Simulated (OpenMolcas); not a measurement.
# C2HCl2F3 (2,2-Dichloro-1,1,1-trifluoroethane): a chain of runs

We compute the energy (singlet C2HCl2F3, HF/ANO-L-VDZP), then the vertical excitations (singlet C2HCl2F3, CASSCF(4,4)/ANO-L-VDZP), then the excited states (singlet C2HCl2F3, CASSCF(4,4)/ANO-L-VDZP), then the excited states (singlet C2HCl2F3, MC-PDFT[tBLYP](4,4)/ANO-L-VDZP), then the excited states (singlet C2HCl2F3, MC-PDFT[tPBE](4,4)/ANO-L-VDZP), then a single-point energy (triplet C2HCl2F3, PC-NEVPT2(4,4)/ANO-L-VDZP), then energy and forces (singlet C2HCl2F3, CASSCF(4,4)/ANO-L-VDZP) of C2HCl2F3. 

The calculation is run with OpenMolcas 26.06.

1 further run of the same task is left out (it didn't finish).

## (1) Starting point

The species is C2HCl2F3 (8 atoms), meant as a singlet with charge 0. SMILES: `FC(F)(F)C(Cl)Cl`. The shape is that of a PBE0-D4/def2-TZVP optimisation.

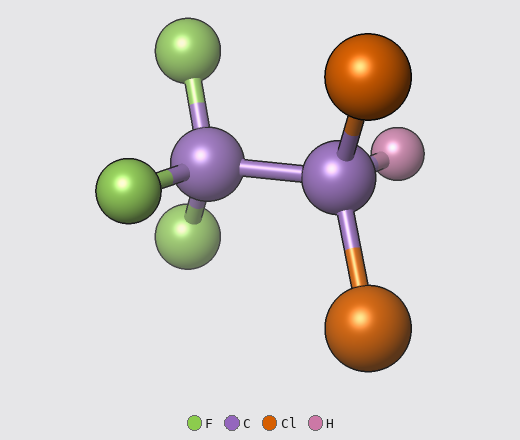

Viewed from a chosen angle; fluorine green, carbon purple, chlorine orange, hydrogen pink.

## (2) The energy at HF/ANO-L-VDZP (RICD fitting) (run 1)

Input file step1.input:

```
>>> EXPORT MOLCAS_PRINT=2

&GATEWAY
  Coord
  8
  angstrom
  F       -0.219880      -1.335100       1.156620
  C        0.179750      -0.765020       0.020570
  F        1.491790      -0.966290      -0.095440
  F       -0.429870      -1.366410      -0.989900
  C       -0.109700       0.739490       0.067610
  Cl      -1.826720       1.018760       0.311060
  Cl       0.489820       1.517250      -1.388840
  H        0.424790       1.157290       0.918320
  Basis = ANO-L-VDZP
  Group = NoSym
  RICD

&SEWARD

&SCF
  PrOrbitals = 0
```

Started as:

```console
$ export MOLCAS_MEM=1860
$ pymolcas step1.input > step1.log
```

Output:

```text
--- Start Module: gateway ---
[...]
--- Stop Module: gateway /rc=_RC_ALL_IS_WELL_ ---
[...]
--- Start Module: seward ---
[...]
      Basis functions          111
--- Stop Module: seward /rc=_RC_ALL_IS_WELL_ ---
[...]
--- Start Module: scf ---
[...]
       Convergence after  12 Iterations
[...]
::    Total SCF energy                              -1293.7964256734
[...]
      Total spin, S                                     0.0000000000
[...]
      Total electronic charge=   74.000000
      Total            charge=   -0.000000
[...]
      Dipole Moment (debye):
      Origin of the operator (angstrom)=   -0.1940    0.1307   -0.2261
                   X=  3.5278E-01               Y=  1.3650E+00               Z=  8.8221E-01           Total=  1.6632E+00
      Quadrupole Moment (debye*angstrom):
[...]
--- Stop Module: scf /rc=_RC_ALL_IS_WELL_ ---
[...]
```

It took 16 s on 1 thread of Arm Neoverse N1, shared host; peak memory 0.082 GiB.

## (3) The excited states at CASSCF(4,4)/ANO-L-VDZP (RICD fitting, 6 states averaged) (run 2)

Input file step2.inp:

```
>>> EXPORT MOLCAS_PRINT=2

&gateway
 coord
 8
 angstrom
 F       -0.219880      -1.335100       1.156620
 C        0.179750      -0.765020       0.020570
 F        1.491790      -0.966290      -0.095440
 F       -0.429870      -1.366410      -0.989900
 C       -0.109700       0.739490       0.067610
 Cl      -1.826720       1.018760       0.311060
 Cl       0.489820       1.517250      -1.388840
 H        0.424790       1.157290       0.918320
 basis = ANO-L-VDZP
 group = NoSym
 ricd

&seward

&rasscf
 fileorb = $CurrDir/step1.ScfOrb
 spin = 1
 nactel = 4 0 0
 inactive = 35
 ras2 = 4
 ciroot = 6 6 1
 orblisting = NoCore
 orbappear = Compact
```

Started as:

```console
$ export MOLCAS_MEM=1860
$ pymolcas step2.inp > step2.log
```

Output:

```text
--- Start Module: gateway ---
[...]
--- Stop Module: gateway /rc=_RC_ALL_IS_WELL_ ---
[...]
--- Start Module: seward ---
[...]
      Basis functions          111
--- Stop Module: seward /rc=_RC_ALL_IS_WELL_ ---
[...]
--- Start Module: rasscf ---
[...]
      Number of active orbitals                  4
[...]
      Spin quantum number                      0.0
[...]
      Active orbitals                            4
[...]
      Number of CSFs                            20
[...]
      Number of root(s) required                 6
[...]
      Convergence after 60 iterations
[...]
      printout of CI-coefficients larger than  0.05 for root  1
      energy=   -1293.764190
      conf/sym  1111     Coeff  Weight
             1  2200   0.99488 0.98978
             4  u2d0  -0.05676 0.00322
[...]
      Natural orbitals and occupation numbers for root  1
      sym 1:   1.998402   1.997724   0.000372   0.003501
      Natural orbitals and occupation numbers for root  2
      sym 1:   1.001891   1.999674   0.000418   0.998017
      Natural orbitals and occupation numbers for root  3
      sym 1:   1.999070   1.050492   0.001101   0.949336
      Natural orbitals and occupation numbers for root  4
      sym 1:   1.098730   1.997714   0.901259   0.002296
      Natural orbitals and occupation numbers for root  5
      sym 1:   1.998906   1.087217   0.912744   0.001132
      Natural orbitals and occupation numbers for root  6
      sym 1:   0.837136   1.162879   0.009969   1.990017
      ************************************************************************************************************************
      *                                                    Final results                                                     *
[...]
::    RASSCF root number  1 Total energy:  -1293.76419033
::    RASSCF root number  2 Total energy:  -1293.49857959
::    RASSCF root number  3 Total energy:  -1293.49193950
::    RASSCF root number  4 Total energy:  -1293.44058280
::    RASSCF root number  5 Total energy:  -1293.43745048
::    RASSCF root number  6 Total energy:  -1293.13205018
[...]
      Total electronic charge=   74.000000
      Total            charge=   -0.000000
[...]
      Dipole Moment (debye):
      Origin of the operator (angstrom)=   -0.1940    0.1307   -0.2261
                   X=  1.5896E+00               Y=  2.7565E+00               Z= -1.5297E+00           Total=  3.5306E+00
      Quadrupole Moment (debye*angstrom):
[...]
--- Stop Module: rasscf /rc=_RC_ALL_IS_WELL_ ---
[...]
```

Run time: 63 s. Hardware: 1 thread of Arm Neoverse N1, shared host; peak memory 0.085 GiB.

The roots found:

```tsv
excited state	energy (eV)
1	7.228
2	7.408
3	8.806
4	8.891
5	17.201
```

## (4) The excited states at CASSCF(4,4)/ANO-L-VDZP (RICD fitting, 6 states averaged) (run 3)

Input file step3.inp:

```
&GATEWAY
COORD
8
angstrom
F       -0.219880      -1.335100       1.156620
C        0.179750      -0.765020       0.020570
F        1.491790      -0.966290      -0.095440
F       -0.429870      -1.366410      -0.989900
C       -0.109700       0.739490       0.067610
Cl      -1.826720       1.018760       0.311060
Cl       0.489820       1.517250      -1.388840
H        0.424790       1.157290       0.918320
BASIS=ANO-L-VDZP
GROUP=NoSym
RICD
&SEWARD
&RASSCF
FILEORB=$CurrDir/step2.RasOrb
SPIN=1
NACTEL=4 0 0
INACTIVE=35
RAS2=4
CIROOT=6 6 1
ORBLISTING=NoCore
ORBAPPEAR=Compact
&RASSI
NROFJOBIPHS=1 all
```

Started as:

```console
$ export MOLCAS_MEM=1860
$ pymolcas step3.inp > step3.log
```

Output:

```text
--- Start Module: gateway ---
[...]
      Basis functions          111
[...]
--- Start Module: rasscf ---
[...]
      Number of active orbitals                  4
[...]
      Spin quantum number                      0.0
[...]
      Active orbitals                            4
[...]
      Number of CSFs                            20
[...]
      Number of root(s) required                 6
[...]
      Convergence after  4 iterations
[...]
      printout of CI-coefficients larger than  0.05 for root  1
      energy=   -1293.764190
      conf/sym  1111     Coeff  Weight
             1  2200   0.99488 0.98978
             4  u2d0  -0.05676 0.00322
[...]
      Natural orbitals and occupation numbers for root  1
      sym 1:   1.998401   1.997724   0.000372   0.003502
      Natural orbitals and occupation numbers for root  2
      sym 1:   1.001893   1.999674   0.000418   0.998015
      Natural orbitals and occupation numbers for root  3
      sym 1:   1.999070   1.050502   0.001101   0.949327
      Natural orbitals and occupation numbers for root  4
      sym 1:   1.098723   1.997714   0.901267   0.002296
      Natural orbitals and occupation numbers for root  5
      sym 1:   1.998906   1.087220   0.912742   0.001132
      Natural orbitals and occupation numbers for root  6
      sym 1:   0.837085   1.162930   0.009969   1.990016
      ************************************************************************************************************************
      *                                                    Final results                                                     *
[...]
::    RASSCF root number  1 Total energy:  -1293.76419021
::    RASSCF root number  2 Total energy:  -1293.49857885
[...]
      Total electronic charge=   74.000000
      Total            charge=   -0.000000
[...]
::    RASSI State    3     Total energy:   -1293.49194010014480
::    RASSI State    4     Total energy:   -1293.44058252995319
::    RASSI State    5     Total energy:   -1293.43744919707569
::    RASSI State    6     Total energy:   -1293.13205199444201
[...]
  SPIN-FREE ENERGIES:
  (Shifted by EMIN (a.u.) =      -1293.7641902149)
 SF State       Relative EMIN(au)   Rel lowest level(eV)    D:o, cm**(-1)
     1             0.0000000000        0.0000000000              0.0000
     2             0.2656113663        7.2276534803          58294.9567
     3             0.2722501148        7.4083030290          59751.9936
     4             0.3236076850        8.8058137081          71023.6774
     5             0.3267410179        8.8910760393          71711.3644
     6             0.6321382205       17.2013572786         138738.3029
[...]
```

It took 21 s on 1 thread of Arm Neoverse N1, shared host; peak memory 0.085 GiB.

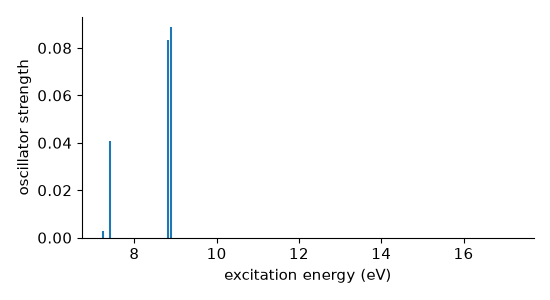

Vertical excitations as sticks.

The roots found:

```tsv
excited state	energy (eV)	strength
1	7.228	0.0029
2	7.408	0.0410
3	8.806	0.0832
4	8.891	0.0888
5	17.201	0.0001
```

## (5) The distorted shape: the vertical excitations at MC-PDFT[tBLYP](4,4)/ANO-L-VDZP (RICD fitting, 6 states averaged) (run 4)

Input file step4.input:

```
&GATEWAY
Coord
8
angstrom
F        0.638627      -1.474734       1.034895
C        1.038257      -0.904654      -0.101155
F        2.350297      -1.105924      -0.217165
F        0.428637      -1.506044      -1.111625
C        0.748807       0.599856      -0.054115
Cl      -1.826720       1.018760       0.311060
Cl       1.348327       1.377616      -1.510565
H        1.283297       1.017656       0.796595
Basis=ANO-L-VDZP
Group=NoSym
RICD
&SEWARD
GridInput
Grid=UltraFine
End of Grid
&RASSCF
FileOrb=$CurrDir/step2.RasOrb
Spin=1
Nactel=4 0 0
Inactive=35
Ras2=4
CIRoot=6 6 1
OrbListing=NoCore
OrbAppear=Compact
&MCPDFT
KSDFT=T:BLYP
```

Started as:

```console
$ export MOLCAS_MEM=1860
$ pymolcas step4.input > step4.log
```

Output:

```text
--- Start Module: gateway ---
[...]
--- Stop Module: gateway /rc=_RC_ALL_IS_WELL_ ---
[...]
      Basis functions          111
[...]
--- Start Module: rasscf ---
[...]
      Number of active orbitals                  4
[...]
      Spin quantum number                      0.0
[...]
      Active orbitals                            4
[...]
      Number of CSFs                            20
[...]
      Number of root(s) required                 6
[...]
      Convergence after102 iterations
[...]
      printout of CI-coefficients larger than  0.05 for root  1
      energy=   -1293.664772
      conf/sym  1111     Coeff  Weight
             1  2200  -0.11493 0.01321
             2  2ud0   0.98656 0.97329
             4  u2d0  -0.11348 0.01288
[...]
      Natural orbitals and occupation numbers for root  1
      sym 1:   1.999972   1.167150   0.832875   0.000003
      Natural orbitals and occupation numbers for root  2
      sym 1:   1.008398   1.999982   0.991602   0.000018
      Natural orbitals and occupation numbers for root  3
      sym 1:   1.999560   1.998632   0.001768   0.000039
      Natural orbitals and occupation numbers for root  4
      sym 1:   1.057919   1.999890   0.000182   0.942008
      Natural orbitals and occupation numbers for root  5
      sym 1:   1.999892   1.125311   0.000175   0.874623
      Natural orbitals and occupation numbers for root  6
      sym 1:   1.038478   0.961588   1.996616   0.003318
      ************************************************************************************************************************
      *                                                    Final results                                                     *
[...]
::    RASSCF root number  1 Total energy:  -1293.66477168
::    RASSCF root number  2 Total energy:  -1293.66378495
[...]
      Total electronic charge=   74.000000
      Total            charge=   -0.000000
[...]
      Dipole Moment (debye):
      Origin of the operator (angstrom)=    0.4669    0.0232   -0.3198
                   X= -1.0982E+01               Y=  3.0824E+00               Z=  3.2140E+00           Total=  1.1850E+01
      Quadrupole Moment (debye*angstrom):
[...]
--- Stop Module: rasscf /rc=_RC_ALL_IS_WELL_ ---
[...]
--- Start Module: mcpdft ---
[...]
::    MCPDFT root number  3 Total energy:  -1296.59837489
::    MCPDFT root number  4 Total energy:  -1296.47843207
::    MCPDFT root number  5 Total energy:  -1296.48118687
::    MCPDFT root number  6 Total energy:  -1296.33882637
--- Stop Module: mcpdft /rc=_RC_ALL_IS_WELL_ ---
[...]
```

It took 2.6 min on 1 thread of Arm Neoverse N1, shared host; peak memory 0.085 GiB.

The roots found:

```tsv
excited state	energy (eV)
1	0.071
2	2.003
3	5.267
4	5.192
5	9.066
```

(Part 1 of 2 ends here.)
